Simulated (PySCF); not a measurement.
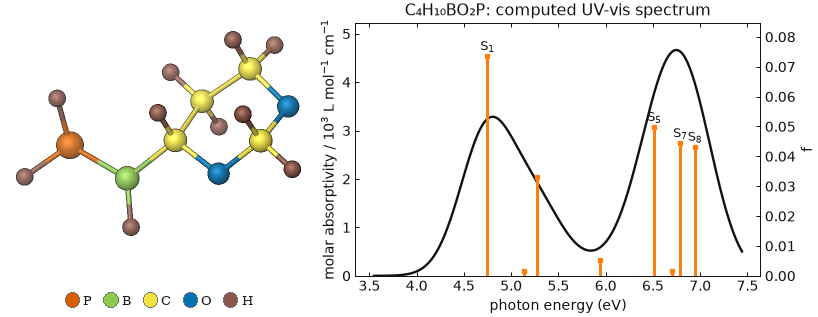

Computed absorption of C₄H₁₀BO₂P, SMILES PB[C@@H]1CCOCO1. Vertical TDDFT excitations, PBE0/def2-SVPD, PySCF, at a GFN2-xTB geometry (no frequency check), gas phase. The lowest 8 singlet states are shown; each is broadened by a Gaussian of 1/e half-width 0.40 eV. Sticks give oscillator strengths (right axis).

Where is the lowest singlet, and is it bright?

S1 lies at 4.75 eV (261 nm) with f = 0.074, mainly HOMO → LUMO (94 %); it is bright.

Does any vertical transition fall in the visible?

No singlet lies below 3.1 eV (beyond 400 nm), so at this level no vertical transition falls in the visible.

List the transitions behind the spectrum.

| state | E (eV) | λ (nm) | f | main character |
| --- | --- | --- | --- | --- |
| S1 | 4.75 | 261 | 0.074 | HOMO → LUMO (94 %) |
| S2 | 5.13 | 242 | 0.002 | HOMO−1 → LUMO (79 %) |
| S3 | 5.28 | 235 | 0.033 | HOMO−2 → LUMO (74 %) |
| S4 | 5.93 | 209 | 0.005 | HOMO−3 → LUMO (85 %) |
| S5 | 6.51 | 190 | 0.050 | HOMO−5 → LUMO (76 %) |
| S6 | 6.70 | 185 | 0.001 | HOMO−4 → LUMO (82 %) |
| S7 | 6.79 | 183 | 0.045 | HOMO → LUMO+1 (85 %) |
| S8 | 6.94 | 179 | 0.043 | HOMO → LUMO+2 (78 %) |

Caveats: the tight-binding geometry is rougher than a DFT one and adds to the error; one conformer of a flexible molecule; core orbitals are frozen in the response.

Timing: the TDDFT PBE0/def2-SVPD run behind this (18 atoms in its input) took 53 s of wall time on one thread of Arm Neoverse V1, with a peak memory of 1.1 GiB. The host was shared with other jobs, which can slow a run.
